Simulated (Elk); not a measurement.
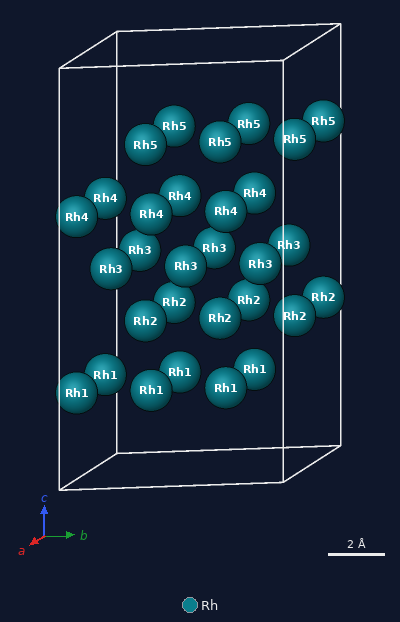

**Figure 1.** The structure (spheres-only view of the 2 × 3 repeat of the cell, with the vacuum cut short, seen slightly off an axis; atoms are numbered from 1 in the order of the input).

**Run report: Rh, single-point calculation**

System: Rh (slab, 5 atoms in the cell).
Method: DFT, PBE, all-electron APW+lo, core hole, Dirac cores, scalar-relativistic bands, no spin polarisation (Elk 11.2.3 (patched build)).

The run did not end well. It belongs to a series of runs on one base structure; here: hole of 1 electron in 3d of the outer layer.

Input file (elk.in)
```
tasks
  0

xctype
  20

rgkmax
  7.0

gmaxvr
  12.0

lmaxapw
  8

lmaxo
  6

lmaxi
  3

nrmtscf
  1.5

nempty
  6

epspot
  1e-06

epsengy
  1e-05

maxscl
  120

lradstp
  4

swidth
  0.00294

tshift
  .false.

sppath
  './'

avec
  5.11925905406 0.00000000006 0.00000000000
  -2.55962952707 4.43340838935 0.00000000000
  0.00000000000 0.00000000000 41.28579150776

atoms
  2
  'Rh_h1.in'
  1
  0.833333333333 0.166666666667 0.299670300257   0.000 0.000 0.000
  'Rh.in'
  4
  0.166666666667 0.833333333333 0.399058337545   0.000 0.000 0.000
  0.500000000000 0.500000000000 0.500000002631   0.000 0.000 0.000
  0.833333333333 0.166666666667 0.600941675668   0.000 0.000 0.000
  0.166666666667 0.833333333333 0.700329683899   0.000 0.000 0.000

ngridk
  12 12 1
```

Species file Rh.in
```
 'Rh'                                       : spsymb
 'rhodium'                                  : spname
  -45.0000                                  : spzn
   187585.2511                              : spmass
  0.298142E-06    2.4200    45.1320    600    : rminsp, rmt, rmaxsp, nrmt
  15                                        : nstsp
   1   0   1   2.00000  T                   : nsp, lsp, ksp, occsp, spcore
   2   0   1   2.00000  T
   2   1   1   2.00000  T
   2   1   2   4.00000  T
   3   0   1   2.00000  T
   3   1   1   2.00000  T
   3   1   2   4.00000  T
   3   2   2   4.00000  T
   3   2   3   6.00000  T
   4   0   1   2.00000  F
   4   1   1   2.00000  F
   4   1   2   4.00000  F
   4   2   2   4.00000  F
   4   2   3   4.00000  F
   5   0   1   1.00000  F
   1                                        : apword
    0.1500   0  F                           : apwe0, apwdm, apwve
   0                                        : nlx
   6                                        : nlorb
   0   2                                    : lorbl, lorbord
    0.1500   0  F                           : lorbe0, lorbdm, lorbve
    0.1500   1  F
   1   2                                    : lorbl, lorbord
    0.1500   0  F                           : lorbe0, lorbdm, lorbve
    0.1500   1  F
   2   2                                    : lorbl, lorbord
    0.1500   0  F                           : lorbe0, lorbdm, lorbve
    0.1500   1  F
   0   2                                    : lorbl, lorbord
    0.1500   0  F                           : lorbe0, lorbdm, lorbve
   -3.0301   0  T
   1   2                                    : lorbl, lorbord
    0.1500   0  F                           : lorbe0, lorbdm, lorbve
   -1.8089   0  T
   2   2                                    : lorbl, lorbord
    0.1500   0  F                           : lorbe0, lorbdm, lorbve
   -0.2190   0  T
```

Machine: 2 threads of AMD EPYC (Zen 3), 64 GiB of memory available, shared host.

Launch command:
```bash
OMP_NUM_THREADS=2 elk
```

Standard output
```
┌─────────────────────────────────┐
│ Elk code version 11.2.3 started │
└─────────────────────────────────┘

Info(readinput): the functional depends on the density's gradient
 twice the muffin-tin radial points are taken where nrmtscf is not given

┌──────────────────┐
│ Current task : 0 │
└──────────────────┘

Warning(gndstate): failed to reach self-consistency after 120 loops

┌──────────────────┐
│ Elk code stopped │
└──────────────────┘
```

INFO.OUT (set-up, first and last loops)
```
┌─────────────────────────┐
│ Elk code version 11.2.3 │
└─────────────────────────┘

All units are atomic (Hartree, Bohr, etc.)

┌─────────────────────────────────────────────────┐
│ Ground-state run starting from atomic densities │
└─────────────────────────────────────────────────┘

Lattice vectors :
   5.119259054      0.6000000000E-10   0.000000000
  -2.559629527       4.433408389       0.000000000
   0.000000000       0.000000000       41.28579151

Reciprocal lattice vectors :
   1.227362249      0.7086179250      -0.000000000
 -0.1661063644E-10   1.417235850       0.000000000
   0.000000000      -0.000000000      0.1521875948

Unit cell volume      :    937.0126647
Brillouin zone volume :   0.2647245046

Muffin-tin inner radius fraction :   0.1000000000E-01

Nuclei treated as point charges

Species : 1 (Rh_h1)
 parameters loaded from : Rh_h1.in
 name : rhodium
 nuclear charge    :   -45.00000000
 electronic charge :    45.00000000
 atomic mass :    187585.2511
 muffin-tin radius :    2.420000000
 number of radial points in muffin-tin :    897
 inner part over the whole radius :   0.9453141375E-02
 number on inner part of muffin-tin    :    641
 approximate nuclear radius :   0.8524867730E-04
 number of mesh points to nuclear radius :    334
 atomic positions (lattice), magnetic fields (Cartesian) :
  1 :   0.83333333  0.16666667  0.29967030    0.00000000  0.00000000  0.00000000

Species : 2 (Rh)
 parameters loaded from : Rh.in
 name : rhodium
 nuclear charge    :   -45.00000000
 electronic charge :    45.00000000
 atomic mass :    187585.2511
 muffin-tin radius :    2.420000000
 number of radial points in muffin-tin :    897
 inner part over the whole radius :   0.9453141375E-02
 number on inner part of muffin-tin    :    641
 approximate nuclear radius :   0.8524867730E-04
 number of mesh points to nuclear radius :    334
 atomic positions (lattice), magnetic fields (Cartesian) :
  1 :   0.16666667  0.83333333  0.39905834    0.00000000  0.00000000  0.00000000
  2 :   0.50000000  0.50000000  0.50000000    0.00000000  0.00000000  0.00000000
  3 :   0.83333333  0.16666667  0.60094168    0.00000000  0.00000000  0.00000000
  4 :   0.16666667  0.83333333  0.70032968    0.00000000  0.00000000  0.00000000

Total number of atoms per unit cell :    5
Total muffin-tin volume :    296.8278946
 ratio of muffin-tin to unit cell volume :   0.3167810914

Spin treatment :
 spin-unpolarised

Number of Bravais lattice symmetries :   24
Number of crystal symmetries         :    6
Crystal has no inversion symmetry
Complex Hermitian eigensolver will be used

k-point grid :     12    12     1
k-point offset :    0.000000000       0.000000000       0.000000000
k-point set is reduced with full crystal symmetry group
Total number of k-points :       31

Muffin-tin radius times maximum |G+k| :    7.000000000
 using average radius
Maximum |G+k| for APW functions       :    2.892561983
Maximum (1/2)|G+k|²                   :    4.183457414
Maximum |G| for potential and density :    12.00000000
Constant for pseudocharge density :    7
 order of it for each species :   14  14
 order of it for pair densities of each species (exact exchange by exxq0 0: 14) :   10  10
Radial integration step length :    4

G-vector grid sizes :     20    20   160
Number of G-vectors :    27289

Maximum angular momentum used for
 APW functions            :    8
 outer part of muffin-tin :    6
 inner part of muffin-tin :    3

Total nuclear charge    :   -225.0000000
Total core charge       :    139.0000000
Total valence charge    :    86.00000000
Total excess charge     :    0.000000000
Total electronic charge :    225.0000000

Effective Wigner radius, rₛ :   0.9980633570

Number of empty states         :     30
Total number of valence states :     74
Total number of core states    :    140

Third-order local-orbitals added for an l without core states : T
Total number of local-orbitals :     90

Exchange-correlation functional :     20     0     0
 Perdew-Burke-Ernzerhof, Phys. Rev. Lett. 77, 3865 (1996)
 gradient requirement :    1
 generalised gradient approximation (GGA)

Smearing type :    3
 Fermi-Dirac
Smearing width :   0.2940000000E-02
Effective electronic temperature (K) :    928.3785729

Mixing type :    3
 Broyden mixing, J. Phys. A: Math. Gen. 17, L317 (1984)

Kohn-Sham potential initialised from atomic data

┌──────────────────────────────┐
│ Self-consistent loop started │
└──────────────────────────────┘

┌─────────────────┐
│ Loop number : 1 │
└─────────────────┘

Energies :
 Fermi                       :     0.19092917283640E-01
 sum of occupied eigenvalues :     -14363.484214157
 electron kinetic            :      24906.701200086
 core electron kinetic       :      24157.555920909
 Coulomb                     :     -48130.073824482
 Coulomb potential           :     -38394.413286312
 nuclear-nuclear             :      9247.3978803161
 electron-nuclear            :     -76416.124297973
 Hartree                     :      19038.652593175
 Madelung                    :     -28932.867181325
 xc potential                :     -875.77212793087
 exchange                    :     -680.07459196839
 correlation                 :     -11.997167093197
 electron entropic           :    -0.48159030994160E-02
 total energy                :     -23915.449199361

Density of states at Fermi energy :    168.1831961
 (states/Hartree/unit cell)

Estimated indirect band gap :   0.9344648700E-03
 from k-point 5 to k-point 22
Estimated direct band gap   :   0.2591802124E-02
 at k-point 5

Charges :
 core                        :    139.0000000
 valence                     :    86.00000000
 interstitial                :    8.114419953
 muffin-tins (core leakage)
  species : 1 (Rh_h1)
   atom 1                    :    43.77001633     ( -0.1060640272E-05)
  species : 2 (Rh)
   atom 1                    :    43.46306285     ( -0.1064542982E-05)
   atom 2                    :    43.24841123     ( -0.1064527336E-05)
   atom 3                    :    43.22791344     ( -0.1064471959E-05)
   atom 4                    :    43.17617619     ( -0.1065250707E-05)
 total in muffin-tins        :    216.8855800
 total calculated charge     :    224.9941794
 total charge                :    225.0000000
 error                       :   0.5820600214E-02

┌─────────────────┐
│ Loop number : 2 │
└─────────────────┘

Energies :
 Fermi                       :     0.19210656361982E-01
 sum of occupied eigenvalues :     -14363.714695500
 electron kinetic            :      24908.783172661
 core electron kinetic       :      24159.178986293
 Coulomb                     :     -48130.614866210
 Coulomb potential           :     -38397.828080347
 nuclear-nuclear             :      9247.3978803161
 electron-nuclear            :     -76413.809558048
 Hartree                     :      19035.796811521
 Madelung                    :     -28931.700826037
 xc potential                :     -874.66978781381
 exchange                    :     -680.09590744359
 correlation                 :     -11.996698111050
 electron entropic           :    -0.50716263350722E-02
 total energy                :     -23913.929370730

Density of states at Fermi energy :    176.6578101
 (states/Hartree/unit cell)

Estimated indirect band gap :   0.4983955078E-03
 from k-point 15 to k-point 22
Estimated direct band gap   :   0.4795548340E-02
 at k-point 5

Charges :
 core                        :    139.0000000
 valence                     :    86.00000000
 interstitial                :    8.098729195
 muffin-tins (core leakage)
  species : 1 (Rh_h1)
   atom 1                    :    43.57925901     ( -0.1060652284E-05)
  species : 2 (Rh)
   atom 1                    :    43.26526600     ( -0.1064644639E-05)
   atom 2                    :    43.26511327     ( -0.1064664342E-05)
   atom 3                    :    43.37982977     ( -0.1064614747E-05)
   atom 4                    :    43.41180276     ( -0.1065367076E-05)
 total in muffin-tins        :    216.9012708
 total calculated charge     :    224.9941110
 total charge                :    225.0000000
 error                       :   0.5889007490E-02

RMS change in Kohn-Sham potential (target) :   0.2283095519     (  0.1000000000E-05)
Absolute change in total energy (target)   :    1.519828630     (  0.1000000000E-04)

[... loops left out ...]

┌───────────────────┐
│ Loop number : 119 │
└───────────────────┘

Energies :
 Fermi                       :     0.16738825593847
 sum of occupied eigenvalues :     -14342.319080941
 electron kinetic            :      24934.243562274
 core electron kinetic       :      24161.371094387
 Coulomb                     :     -48135.519051774
 Coulomb potential           :     -38504.319567756
 nuclear-nuclear             :      9247.3978803161
 electron-nuclear            :     -76317.339733127
 Hartree                     :      18934.422801036
 Madelung                    :     -28883.359267896
 xc potential                :     -772.24307545924
 exchange                    :     -681.47758166310
 correlation                 :     -11.987653960615
 electron entropic           :    -0.48880342819795E-02
 total energy                :     -23894.745613159

Density of states at Fermi energy :    177.6174091
 (states/Hartree/unit cell)

Estimated indirect band gap :   0.1236826597E-02
 from k-point 25 to k-point 20
Estimated direct band gap   :   0.1572064038E-02
 at k-point 25

Charges :
 core                        :    139.0000000
 valence                     :    86.00000000
 interstitial                :    7.796509365
 muffin-tins (core leakage)
  species : 1 (Rh_h1)
   atom 1                    :    45.05744459     ( -0.1063028645E-05)
  species : 2 (Rh)
   atom 1                    :    39.37174626     ( -0.1062440106E-05)
   atom 2                    :    44.85780966     ( -0.1068091294E-05)
   atom 3                    :    44.96488216     ( -0.1067768540E-05)
   atom 4                    :    42.95160796     ( -0.1066744261E-05)
 total in muffin-tins        :    217.2034906
 total calculated charge     :    224.9951295
 total charge                :    225.0000000
 error                       :   0.4870516589E-02

RMS change in Kohn-Sham potential (target) :    2.045002076     (  0.1000000000E-05)
Absolute change in total energy (target)   :    17.70290666     (  0.1000000000E-04)

┌───────────────────┐
│ Loop number : 120 │
└───────────────────┘

Reached self-consistent loops maximum

Energies :
 Fermi                       :     0.17152432107728
 sum of occupied eigenvalues :     -14352.344440150
 electron kinetic            :      24935.120643527
 core electron kinetic       :      24158.831024092
 Coulomb                     :     -48109.545384828
 Coulomb potential           :     -38507.879989507
 nuclear-nuclear             :      9247.3978803161
 electron-nuclear            :     -76262.117681169
 Hartree                     :      18905.174416025
 Madelung                    :     -28855.605390074
 xc potential                :     -779.58509417075
 exchange                    :     -682.68786002653
 correlation                 :     -12.013632263769
 electron entropic           :    -0.13631414987905E-02
 total energy                :     -23869.127596732

Density of states at Fermi energy :    49.28380629
 (states/Hartree/unit cell)

Estimated indirect band gap :   0.1973824145E-02
 from k-point 18 to k-point 14
Estimated direct band gap   :   0.2602924799E-01
 at k-point 4

Charges :
 core                        :    139.0000000
 valence                     :    86.00000000
 interstitial                :    7.240262324
 muffin-tins (core leakage)
  species : 1 (Rh_h1)
   atom 1                    :    44.24482431     ( -0.1061196969E-05)
  species : 2 (Rh)
   atom 1                    :    46.35711036     ( -0.1070599666E-05)
   atom 2                    :    44.99276526     ( -0.1067020325E-05)
   atom 3                    :    36.62415053     ( -0.1060495880E-05)
   atom 4                    :    45.54088721     ( -0.1071154102E-05)
 total in muffin-tins        :    217.7597377
 total calculated charge     :    224.9954009
 total charge                :    225.0000000
 error                       :   0.4599115708E-02

┌──────────────────────────────┐
│ Self-consistent loop stopped │
└──────────────────────────────┘

Wrote STATE.OUT
```

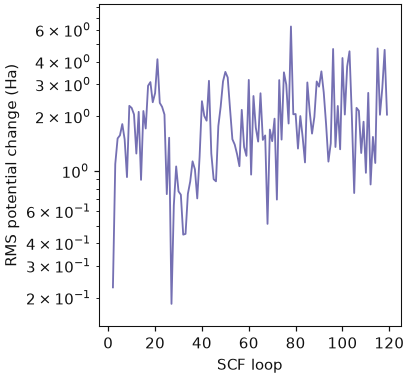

**Figure 2.** Convergence of the self-consistent field: RMS potential change against the SCF loop. The residual ends far above where it began (0.25 at the start, 2 at the end), so the iteration has run away.

What the run reported

- outcome: not converged
- total energy: −23869.127597 hartree
- Fermi energy: 0.171524 hartree
- gap on the k-point mesh: the program estimates 0.05 eV between levels of the mesh, yet finds states at the Fermi level (a metal, or a small gap under smearing)
- wall time: 7.4 min (CPU time 14 min)
- peak memory: 0.13 GiB

What went wrong

The run did not converge. Its last values are not results. The program warns: failed to reach self-consistency after 120 loops.
